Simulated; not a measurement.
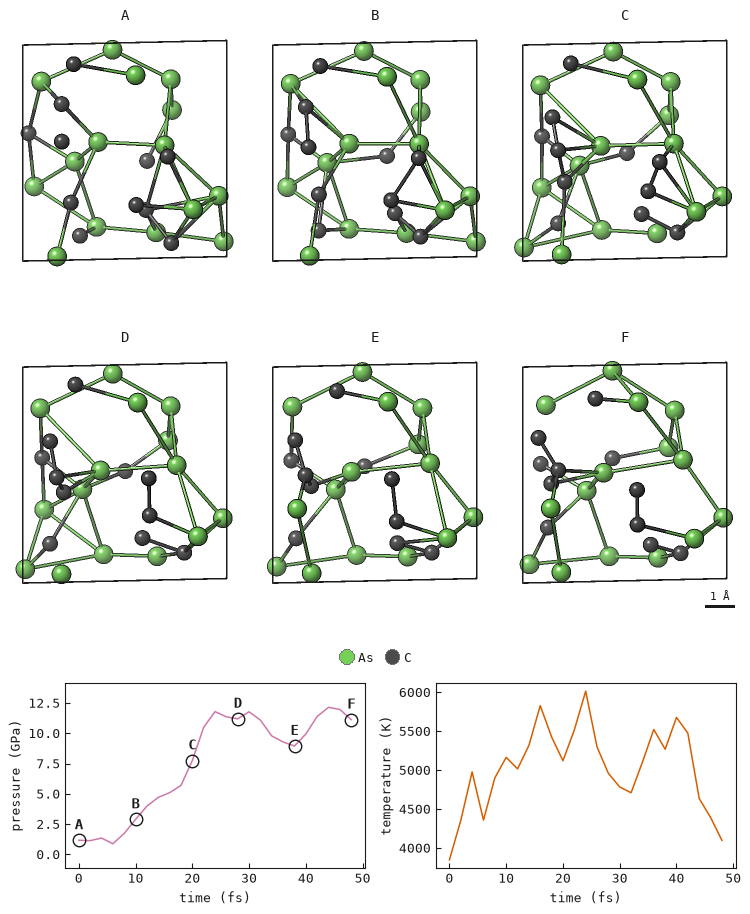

Molecular dynamics of an amorphous cell of composition As₁₅C₁₁ (26 atoms in the cell), 48 fs long. Frames (A at 0 fs, B at 10 fs, C at 20 fs, D at 28 fs, E at 38 fs, F at 48 fs) and the history of the run. A ball-and-stick model of the simulation cell, seen along the c axis. Atoms that leave the cell re-enter on the other side. Bonds to atoms that aren't drawn are left out.

All numbers below come from an electronic-structure code, DFT PBE, scalar-relativistic, plane waves, PAW. Settings: plane-wave cutoff 320 eV; k-point mesh 1 × 1 × 1; Fermi-Dirac smearing 0.345 eV; set temperature 4000 K; time step 2 fs.

What happens in this trajectory?

Answer. Root-mean-square distances from the starting positions over the second half, with the common drift of all atoms taken out: C 1.02 Å, As 0.38 Å. The run lasts only 48 fs, too short to tell vibration from diffusion. Bond changes: one As–C bond forms at about 16 fs; one C–C bond forms at about 16 fs; 7 As–C bonds break between 18 fs and 44 fs. Over the second half the temperature averages 5071 K (spread ±522 K). The potential energy in the second half lies on average 362 meV per atom below the first frame. The mean pressure there is 10.9 GPa.

Limits of the set-up: the cutoff lies below the recommended one; the periodic images lie only 7.3 Å apart, so the values are limited by the cell's size.

Run time: the PBE dynamics run behind this (26 atoms in its input) took 2.7 min of wall time on 2 threads of Arm Neoverse N1, with a peak memory of 0.59 GiB. The command was `dft run input.yaml --threads 2 --pin off --max-ram 5120MiB --backend cpu --events-out ev --progress --plain --runs-dir out`. The host was shared, and the program was a development build.
